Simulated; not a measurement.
Run report: AlH₃ClOF, geometry relaxation

System: AlH₃ClOF.
Method: RKS PBE/def2-SVP.

The input holds or restrains some coordinates. It belongs to a series of runs on one base structure; here: pulled along the bonds that form and break, towards end B. Figures and captions count atoms from 1; the log counts them from 0 in places.

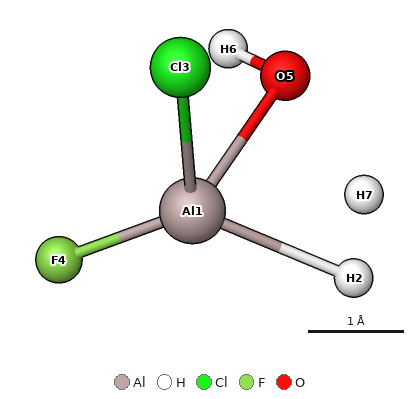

**Figure 1.** The starting structure (ball-and-stick view, seen at a tilt; atoms are numbered from 1 in the order of the input). Sticks mark near contacts. Bond lengths as drawn: Al–Cl 2.23 Å, Al–F 1.69 Å, Al–H 1.91 Å, Al–O 2.08 Å and H–O 1.01 Å.

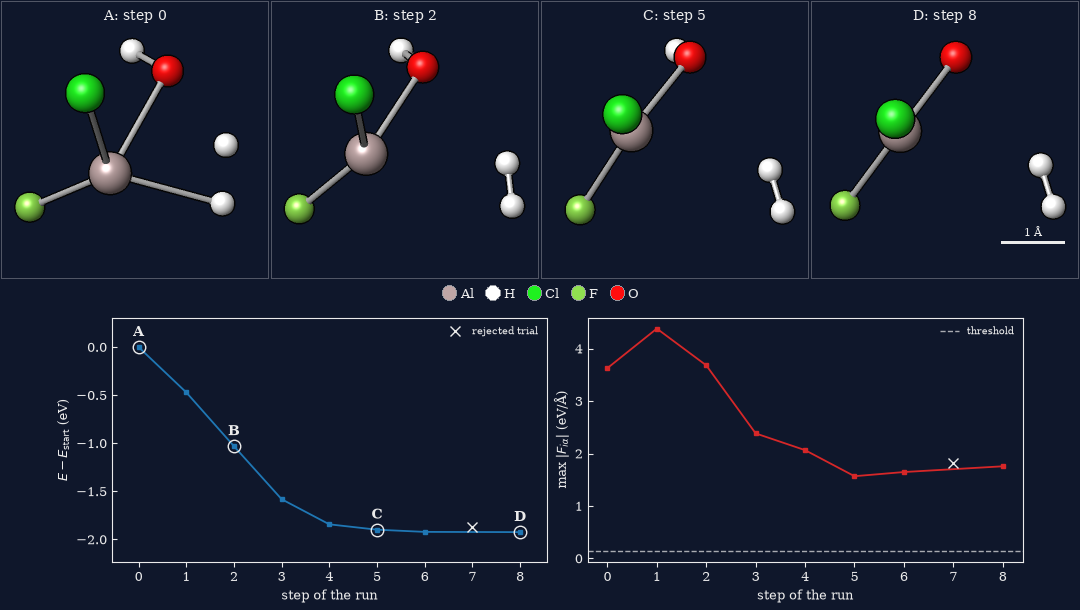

**Figure 2.** Frames of the restrained relaxation (ball-and-stick view, seen at a tilt) above the curves, on which the letters mark them (the first geometry is step 0 here and step 1 in the log).

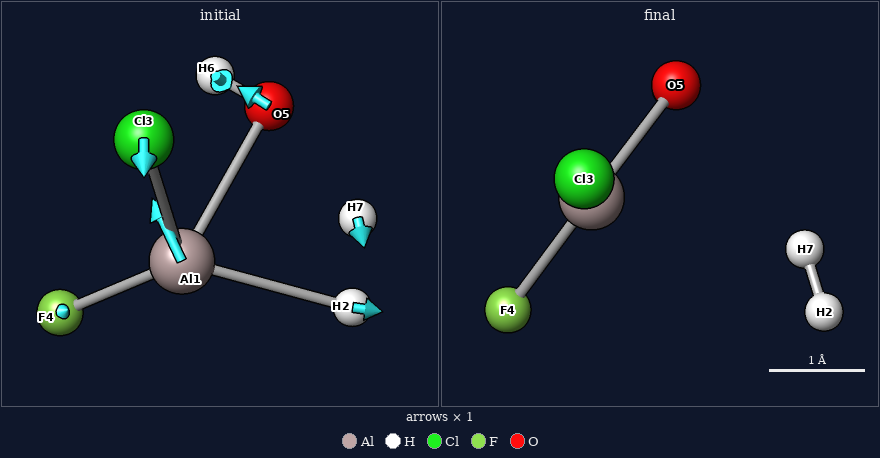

**Figure 3.** Before (left) and after (right) the restrained relaxation, at one scale (ball-and-stick view, seen at a tilt). The teal arrows give the displacements, at true length. The energy falls by 1.923 eV in 8 geometry steps. Largest force component: 3.6 eV/Å at the start, 1.8 eV/Å at the end. The line search rejected the trial step at point 7 (counted from 0) and went back. The largest move after the best rigid fit is that of Al1, 0.75 Å. Largest moves by element: Al 0.75 Å, Cl 0.47 Å, O 0.42 Å, H 0.37 Å, F 0.15 Å. Among the contacts that change: Al1–H2 1.910 → 2.758 Å, Al1–O5 2.080 → 1.749 Å, H2–H7 1.003 → 0.725 Å, Al1–Cl3 2.230 → 2.087 Å. New bonds form: H2–H7 (1.00 → 0.73 Å). Among the angles that change: Cl3–Al1–O5 88.6° → 119.4°, F4–Al1–O5 109.9° → 120.0°, Al1–O5–H6 109.5° → 118.9°. (Atoms are counted from 1 in the order of the input.)

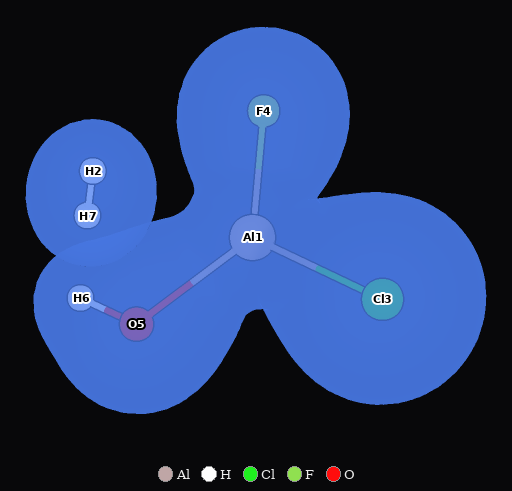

**Figure 4.** Isosurface of the total electron density at 0.2 e/Å³ (blue), seen from the side. At this value the surface falls into two separate pieces. It is pinched off along the Al···H (2.39 Å) contacts. On the grid the lowest density along these lines, outside the cores, is 0.11 e/Å³ (Al···H, 2.39 Å), 0.66 e/Å³ (Al–F, 1.67 Å), 0.65 e/Å³ (Al–O, 1.75 Å) and 0.52 e/Å³ (Al–Cl, 2.09 Å).

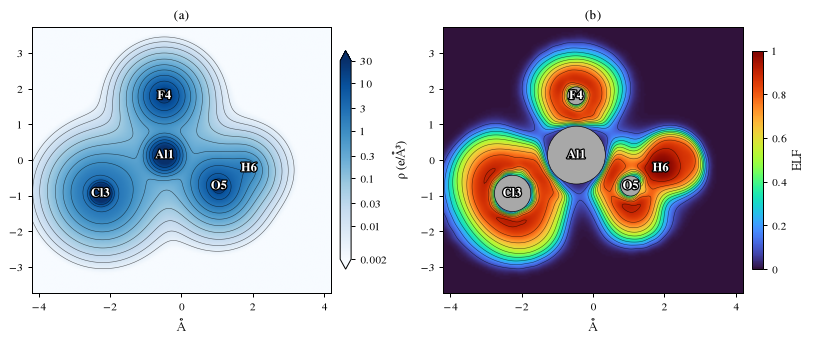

**Figure 5.** (a) total electron density; (b) ELF on the plane of atoms Cl3, Al1 and O5. Grey discs, where drawn, cover atomic cores. Al1···H6 (2.38 Å): ρ is about 1.1 e/Å³ halfway; the ELF climbs to about 0.95 towards the hydrogen, as it does in any bond to H (a non-bonded, intermolecular contact). Al–Cl (2.09 Å): ρ is about 0.72 e/Å³ halfway; the ELF peaks at about 0.85 in the valence shell of Cl, 0.9 Å from its nucleus, and is about 0.80 at the midpoint. O–H (0.97 Å): ρ is about 3.5 e/Å³ halfway, with its minimum of 2.3 e/Å³ about 0.8 Å from O; the ELF climbs to about 1 towards the hydrogen; a covalent bond by its length.

The input and output of the run follow.

## Input
```yaml
crystal:
  periodic: [false, false, false]
  atoms:
    - { symbol: Al, position_ang: [0.0, 0.0, 0.0] }
    - { symbol: H, position_ang: [0.0, 0.0, 1.91] }
    - { symbol: Cl, position_ang: [1.9312, 0.0, -1.115] }
    - { symbol: F, position_ang: [-1.4635, 0.0, -0.845] }
    - { symbol: O, position_ang: [0.4375, -1.9248, 0.6559] }
    - { symbol: H, position_ang: [-0.1954, -2.5811, 0.2213] }
    - { symbol: H, position_ang: [0.2211, -0.9726, 1.8084] }
basis:
  gaussian: { orbitals: def2-SVP }
hamiltonian:
  xc: pbe
relax:
  f_tol: 0.15
  max_steps: 25
  restrain:
    - { distance: [0, 4], at: 1.78, k: 30.0 }
    - { distance: [6, 1], at: 0.66, k: 30.0 }
    - { distance: [0, 1], at: 2.76, k: 30.0 }
    - { distance: [6, 4], at: 2.21, k: 30.0 }
output:
  orbitals: {}
```

Command:
```bash
dft run input.yaml --threads 1 --pin off --max-ram 2048MiB --backend cpu --events-out ev --progress --plain --runs-dir out
```

## What the program printed
```
The last accepted step is kept in [file] (removed where the run ends without a failure and the disk answers)
Engine: dft, aarch64-unknown-linux-gnu
Functional definition: PBE
  parameter kappa = 0.804
  parameter beta = 0.06672455060314922
  exchange = pbe_x(kappa = kappa, mu = beta*pi^2/3)
  correlation = pbe_c(beta = beta)
853 factors; their error is unknown
mean field evaluation 1: about -23903.0027 eV, gradient 6.7e1 eV
mean field evaluation 2: about -23793.9549 eV, gradient 2.0e2 eV
mean field evaluation 4: about -23910.5294 eV, gradient 2.3e1 eV
mean field evaluation 8: about -23911.3638 eV, gradient 1.1e-1 eV
mean field evaluation 16: about -23911.3177 eV, gradient 2.1e-4 eV
mean field -23911.31772238 eV, -878.7247186242 hartree, gradient 3.4e-5 eV, S^2 0.000000; 0 other end points of the search recorded, 0 dependent functions left out
the calculation of the forces begins
reference -23911.31775951 eV, -878.7247199888 hartree; 25, 25 occupied and 54, 54 virtual orbitals, 853 factors
relax step   1: F+E_penalty+E_count = -23911.31772238 eV  Δ(F+E_penalty+E_count) = +0.000e0 eV  max|allowed force component| = 3.629e0 eV/Å  E_restraint = 21.28641098 eV  max|allowed force component, restraints' pulls added| = 2.412e1 eV/Å  Δτ_max = 0.0000 Å  (27 SCF iters, accepted)
  distance Al 0 - O 4 = 2.0800 Å
  distance H 6 - H 1 = 1.0026 Å
  distance Al 0 - H 1 = 1.9100 Å
  distance H 6 - O 4 = 1.5106 Å
these checks for a lower state are left out or cut short: starts, cluster_reference, orbital_swaps, neighbouring_geometries, increment
853 factors; their error is unknown
mean field -23911.78860883 eV, -878.7420233821 hartree, gradient 1.7e-5 eV, S^2 0.000000; 0 other end points of the search recorded, 0 dependent functions left out
the calculation of the forces begins
reference -23911.78864651 eV, -878.7420247668 hartree; 25, 25 occupied and 54, 54 virtual orbitals, 853 factors
relax step   2: F+E_penalty+E_count = -23911.78860883 eV  Δ(F+E_penalty+E_count) = -4.709e-1 eV  max|allowed force component| = 4.382e0 eV/Å  E_restraint = 7.78426548 eV  max|allowed force component, restraints' pulls added| = 1.408e1 eV/Å  Δτ_max = 0.1950 Å  (34 SCF iters, accepted)
  distance Al 0 - O 4 = 1.9792 Å
  distance H 6 - H 1 = 0.8253 Å
  distance Al 0 - H 1 = 2.2505 Å
  distance H 6 - O 4 = 1.7714 Å
these checks for a lower state are left out or cut short: starts, cluster_reference, orbital_swaps, neighbouring_geometries, increment
853 factors; their error is unknown
mean field evaluation 32: about -23912.3484 eV, gradient 3.3e-4 eV
mean field -23912.34837862 eV, -878.7625945425 hartree, gradient 2.6e-5 eV, S^2 0.000000; 0 other end points of the search recorded, 0 dependent functions left out
the calculation of the forces begins
reference -23912.34841563 eV, -878.7625959027 hartree; 25, 25 occupied and 54, 54 virtual orbitals, 853 factors
relax step   3: F+E_penalty+E_count = -23912.34837862 eV  Δ(F+E_penalty+E_count) = -5.598e-1 eV  max|allowed force component| = 3.682e0 eV/Å  E_restraint = 1.32823553 eV  max|allowed force component, restraints' pulls added| = 7.145e0 eV/Å  Δτ_max = 0.1948 Å  (32 SCF iters, accepted)
  distance Al 0 - O 4 = 1.8470 Å
  distance H 6 - H 1 = 0.7214 Å
  distance Al 0 - H 1 = 2.5303 Å
  distance H 6 - O 4 = 2.0440 Å
these checks for a lower state are left out or cut short: starts, cluster_reference, orbital_swaps, neighbouring_geometries, increment
853 factors; their error is unknown
mean field -23912.89918584 eV, -878.7828363343 hartree, gradient 9.6e-6 eV, S^2 0.000000; 0 other end points of the search recorded, 0 dependent functions left out
the calculation of the forces begins
reference -23912.89922295 eV, -878.7828376983 hartree; 25, 25 occupied and 54, 54 virtual orbitals, 853 factors
relax step   4: F+E_penalty+E_count = -23912.89918584 eV  Δ(F+E_penalty+E_count) = -5.508e-1 eV  max|allowed force component| = 2.384e0 eV/Å  E_restraint = 0.06831592 eV  max|allowed force component, restraints' pulls added| = 9.986e-1 eV/Å  Δτ_max = 0.1945 Å  (32 SCF iters, accepted)
  distance Al 0 - O 4 = 1.7413 Å
  distance H 6 - H 1 = 0.7129 Å
  distance Al 0 - H 1 = 2.7469 Å
  distance H 6 - O 4 = 2.2005 Å
these checks for a lower state are left out or cut short: starts, cluster_reference, orbital_swaps, neighbouring_geometries, increment
853 factors; their error is unknown
mean field -23913.16024320 eV, -878.7924300152 hartree, gradient 9.9e-6 eV, S^2 0.000000; 0 other end points of the search recorded, 0 dependent functions left out
the calculation of the forces begins
reference -23913.16027986 eV, -878.7924313626 hartree; 25, 25 occupied and 54, 54 virtual orbitals, 853 factors
relax step   5: F+E_penalty+E_count = -23913.16024320 eV  Δ(F+E_penalty+E_count) = -2.611e-1 eV  max|allowed force component| = 2.065e0 eV/Å  E_restraint = 0.06249671 eV  max|allowed force component, restraints' pulls added| = 6.738e-1 eV/Å  Δτ_max = 0.1989 Å  (32 SCF iters, accepted)
  distance Al 0 - O 4 = 1.7614 Å
  distance H 6 - H 1 = 0.7192 Å
  distance Al 0 - H 1 = 2.7745 Å
  distance H 6 - O 4 = 2.2203 Å
these checks for a lower state are left out or cut short: starts, cluster_reference, orbital_swaps, neighbouring_geometries, increment
853 factors; their error is unknown
mean field -23913.21582899 eV, -878.7944727556 hartree, gradient 1.3e-5 eV, S^2 0.000000; 0 other end points of the search recorded, 0 dependent functions left out
the calculation of the forces begins
reference -23913.21586569 eV, -878.7944741041 hartree; 25, 25 occupied and 54, 54 virtual orbitals, 853 factors
relax step   6: F+E_penalty+E_count = -23913.21582899 eV  Δ(F+E_penalty+E_count) = -5.559e-2 eV  max|allowed force component| = 1.568e0 eV/Å  E_restraint = 0.08921401 eV  max|allowed force component, restraints' pulls added| = 8.379e-1 eV/Å  Δτ_max = 0.0957 Å  (28 SCF iters, accepted)
  distance Al 0 - O 4 = 1.7553 Å
  distance H 6 - H 1 = 0.7302 Å
  distance Al 0 - H 1 = 2.7699 Å
  distance H 6 - O 4 = 2.2276 Å
these checks for a lower state are left out or cut short: starts, cluster_reference, orbital_swaps, neighbouring_geometries, increment
853 factors; their error is unknown
mean field evaluation 64: about -23913.2387 eV, gradient 1.3e-5 eV
mean field -23913.23871465 eV, -878.7953137880 hartree, gradient 1.3e-5 eV, S^2 0.000000; 0 other end points of the search recorded, 0 dependent functions left out
the calculation of the forces begins
reference -23913.23875141 eV, -878.7953151388 hartree; 25, 25 occupied and 54, 54 virtual orbitals, 853 factors
relax step   7: F+E_penalty+E_count = -23913.23871465 eV  Δ(F+E_penalty+E_count) = -2.289e-2 eV  max|allowed force component| = 1.648e0 eV/Å  E_restraint = 0.08402832 eV  max|allowed force component, restraints' pulls added| = 4.052e-1 eV/Å  Δτ_max = 0.1276 Å  (27 SCF iters, accepted)
  distance Al 0 - O 4 = 1.7519 Å
  distance H 6 - H 1 = 0.7284 Å
  distance Al 0 - H 1 = 2.7618 Å
  distance H 6 - O 4 = 2.2211 Å
these checks for a lower state are left out or cut short: starts, cluster_reference, orbital_swaps, neighbouring_geometries, increment
853 factors; their error is unknown
mean field -23913.19130561 eV, -878.7935715380 hartree, gradient 9.3e-6 eV, S^2 0.000000; 0 other end points of the search recorded, 0 dependent functions left out
the calculation of the forces begins
reference -23913.19134265 eV, -878.7935728990 hartree; 25, 25 occupied and 54, 54 virtual orbitals, 853 factors
relax step   8: F+E_penalty+E_count = -23913.19130561 eV  Δ(F+E_penalty+E_count) = +4.741e-2 eV  max|allowed force component| = 1.824e0 eV/Å  E_restraint = 0.07864327 eV  max|allowed force component, restraints' pulls added| = 1.530e0 eV/Å  Δτ_max = 0.1145 Å  (28 SCF iters, rejected (line search))
  distance Al 0 - O 4 = 1.7466 Å
  distance H 6 - H 1 = 0.7237 Å
  distance Al 0 - H 1 = 2.7524 Å
  distance H 6 - O 4 = 2.2143 Å
these checks for a lower state are left out or cut short: starts, cluster_reference, orbital_swaps, neighbouring_geometries, increment
853 factors; their error is unknown
mean field -23913.24110849 eV, -878.7954017602 hartree, gradient 7.9e-6 eV, S^2 0.000000; 0 other end points of the search recorded, 0 dependent functions left out
the calculation of the forces begins
reference -23913.24114531 eV, -878.7954031131 hartree; 25, 25 occupied and 54, 54 virtual orbitals, 853 factors
relax step   9: F+E_penalty+E_count = -23913.24110849 eV  Δ(F+E_penalty+E_count) = -2.394e-3 eV  max|allowed force component| = 1.757e0 eV/Å  E_restraint = 0.07971966 eV  max|allowed force component, restraints' pulls added| = 9.222e-2 eV/Å  Δτ_max = 0.0572 Å  (28 SCF iters, accepted)
  distance Al 0 - O 4 = 1.7487 Å
  distance H 6 - H 1 = 0.7254 Å
  distance Al 0 - H 1 = 2.7576 Å
  distance H 6 - O 4 = 2.2169 Å
853 factors; their error is unknown
mean field evaluation 96: about -23913.2411 eV, gradient 2.2e-5 eV
mean field -23913.24110849 eV, -878.7954017602 hartree, gradient 7.9e-6 eV, S^2 0.000000; 1 other end points of the search recorded, 0 dependent functions left out
the calculation of the forces begins
reference -23913.24114531 eV, -878.7954031131 hartree; 25, 25 occupied and 54, 54 virtual orbitals, 853 factors
Total energy: -23913.24114531 eV, -878.7954031131 hartree
Atom 0 at     0.194003    -0.554603    -0.454220 Å, force     0.072619    -0.925264     0.496961 eV/Å
Atom 1 at     0.068055    -0.014316     2.247027 Å, force    -0.264096     1.757135     0.767561 eV/Å
Atom 2 at     1.906015     0.481853    -1.044766 Å, force     0.011645     0.018230     0.014324 eV/Å
Atom 3 at    -1.320826     0.051120    -0.797976 Å, force    -0.078779     0.091620    -0.037492 eV/Å
Atom 4 at     0.357423    -2.130811     0.285196 Å, force    -0.011875     0.643169    -0.519515 eV/Å
Atom 5 at    -0.444314    -2.651112     0.466374 Å, force     0.009905     0.034826    -0.020801 eV/Å
Atom 6 at     0.170544    -0.660631     1.933965 Å, force     0.260581    -1.619716    -0.701037 eV/Å
Dipole moment:    -0.196382    -0.215416     0.179244 e Å
```

## Trajectory as extended XYZ (Å, eV, eV/Å), 9 frames, from step=1 to step=9
```
7
Properties=species:S:1:pos:R:3:forces:R:3 step=1 energy=-23911.31772
Al    0.0000    0.0000    0.0000    2.1028  -3.6288  -0.1071
H     0.0000    0.0000    1.9100    0.2282  -0.1748  -0.3346
Cl    1.9312    0.0000   -1.1150   -1.2211   0.9256   0.6162
F    -1.4635    0.0000   -0.8450    0.2689   0.4900   0.5412
O     0.4375   -1.9248    0.6559   -1.4209   1.7121  -0.4471
H    -0.1954   -2.5811    0.2213    0.6345   0.7093   1.0460
H     0.2211   -0.9726    1.8084   -0.5924  -0.0335  -1.3145
7
Properties=species:S:1:pos:R:3:forces:R:3 step=2 energy=-23911.78861
Al    0.0409   -0.1050   -0.1513    1.3999  -4.3819   0.4779
H     0.0135   -0.0484    2.0984    0.0652   0.2956  -0.0475
Cl    1.9338    0.0111   -1.1207   -0.3384   1.1120   0.0701
F    -1.4782    0.0057   -0.8502    0.0904   0.6367   0.3207
O     0.4426   -1.9188    0.5313   -1.1646   2.0201  -0.5482
H    -0.2040   -2.5898    0.2214    0.1118   0.1477   0.1759
H     0.1823   -0.8332    1.9067   -0.1643   0.1698  -0.4491
7
Properties=species:S:1:pos:R:3:forces:R:3 step=3 energy=-23912.34838
Al    0.0744   -0.2440   -0.2835    0.3084  -3.6815   0.5244
H     0.0102   -0.0500    2.2385   -0.4812   2.3822   0.7813
Cl    1.9398    0.0371   -1.1282    0.4831   1.1982  -0.3517
F    -1.4824    0.0221   -0.8456    0.2390   0.5467   0.2507
O     0.4409   -1.9187    0.4038   -0.5034   1.9111  -0.4508
H    -0.2141   -2.5981    0.2098   -0.4774  -0.3712   0.0184
H     0.1620   -0.7269    2.0408    0.4314  -1.9855  -0.7724
7
Properties=species:S:1:pos:R:3:forces:R:3 step=4 energy=-23912.89919
Al    0.1009   -0.4047   -0.3899    0.1319  -1.2405  -0.1254
H     0.0009   -0.0134    2.3272   -0.5237   2.3843   0.8220
Cl    1.9778    0.1432   -1.1551   -0.2076   0.6991  -0.0547
F    -1.4683    0.0566   -0.8210    0.7027   0.1480   0.2376
O     0.4222   -1.9528    0.3398   -0.3475   0.4319  -0.2585
H    -0.2565   -2.6319    0.2232   -0.2468  -0.2643   0.1715
H     0.1539   -0.6754    2.1113    0.4909  -2.1585  -0.7926
7
Properties=species:S:1:pos:R:3:forces:R:3 step=5 energy=-23913.16024
Al    0.1653   -0.5208   -0.4479    0.0870  -0.9073   0.5014
H    -0.0035    0.0183    2.2685   -0.4042   2.0653   0.6959
Cl    1.9534    0.3405   -1.1503   -0.3255   0.0890   0.0750
F    -1.3710    0.1151   -0.7314    0.5134  -0.1110   0.0320
O     0.3922   -2.0724    0.3543   -0.2805   0.7293  -0.7577
H    -0.3421   -2.7106    0.3038    0.0141   0.0376   0.1186
H     0.1365   -0.6486    2.0385    0.3957  -1.9028  -0.6652
7
Properties=species:S:1:pos:R:3:forces:R:3 step=6 energy=-23913.21583
Al    0.2017   -0.5627   -0.4380   -0.7392  -0.9215   0.7083
H     0.0229    0.0391    2.2598   -0.2072   1.5684   0.6234
Cl    1.8970    0.3945   -1.1055    0.4600   0.3173  -0.1779
F    -1.3183    0.1223   -0.6975    0.4234  -0.2191   0.0152
O     0.3900   -2.1264    0.3368   -0.2615   0.6256  -0.6922
H    -0.3776   -2.7290    0.3290    0.1044   0.1021   0.0958
H     0.1152   -0.6162    1.9511    0.2201  -1.4728  -0.5725
7
Properties=species:S:1:pos:R:3:forces:R:3 step=7 energy=-23913.23871
Al    0.1936   -0.5638   -0.4447   -0.2424  -0.7655   0.4390
H     0.0506   -0.0065    2.2565   -0.2262   1.6479   0.6810
Cl    1.8885    0.4570   -1.0855    0.1613   0.0725  -0.0077
F    -1.3082    0.1061   -0.7887    0.2052  -0.1654   0.0862
O     0.3775   -2.1355    0.3071    0.1828   0.9396  -0.6497
H    -0.4129   -2.6737    0.4384   -0.3085  -0.2152   0.0774
H     0.1418   -0.6621    1.9524    0.2277  -1.5140  -0.6261
7
Properties=species:S:1:pos:R:3:forces:R:3 step=8 energy=-23913.19131 accepted=F
Al    0.1848   -0.5631   -0.4605    0.1673  -0.5344   0.2872
H     0.0662   -0.0409    2.2393   -0.3029   1.8236   0.8091
Cl    1.8960    0.5074   -1.0460   -0.1445  -0.1308   0.0838
F    -1.3114    0.0870   -0.8371    0.0609  -0.0901   0.0711
O     0.3800   -2.1375    0.2703   -1.6073  -0.3484   0.0312
H    -0.4588   -2.6452    0.5394    1.5298   0.9462  -0.5491
H     0.1741   -0.6861    1.9300    0.2967  -1.6660  -0.7333
7
Properties=species:S:1:pos:R:3:forces:R:3 step=9 energy=-23913.24111
Al    0.1940   -0.5546   -0.4542    0.0726  -0.9253   0.4970
H     0.0681   -0.0143    2.2470   -0.2641   1.7571   0.7676
Cl    1.9060    0.4819   -1.0448    0.0116   0.0182   0.0143
F    -1.3208    0.0511   -0.7980   -0.0788   0.0916  -0.0375
O     0.3574   -2.1308    0.2852   -0.0119   0.6432  -0.5195
H    -0.4443   -2.6511    0.4664    0.0099   0.0348  -0.0208
H     0.1705   -0.6606    1.9340    0.2606  -1.6197  -0.7010
```

## Key numbers

```json
{"quantity": "outcome", "value": "converged under the restraints of the input"}
{"quantity": "total energy", "value": "−23913.2411 eV"}
{"quantity": "mean-field energy", "value": "−23913.2411 eV"}
{"quantity": "largest force (length of the vector) at the end, held atoms and coordinates included", "value": "1.936 eV/Å"}
{"quantity": "hardware", "value": "1 thread of Arm Neoverse V2, 24 GiB of memory available, shared host"}
{"quantity": "wall time", "value": "24 s"}
{"quantity": "peak memory", "value": "0.14 GiB"}
```
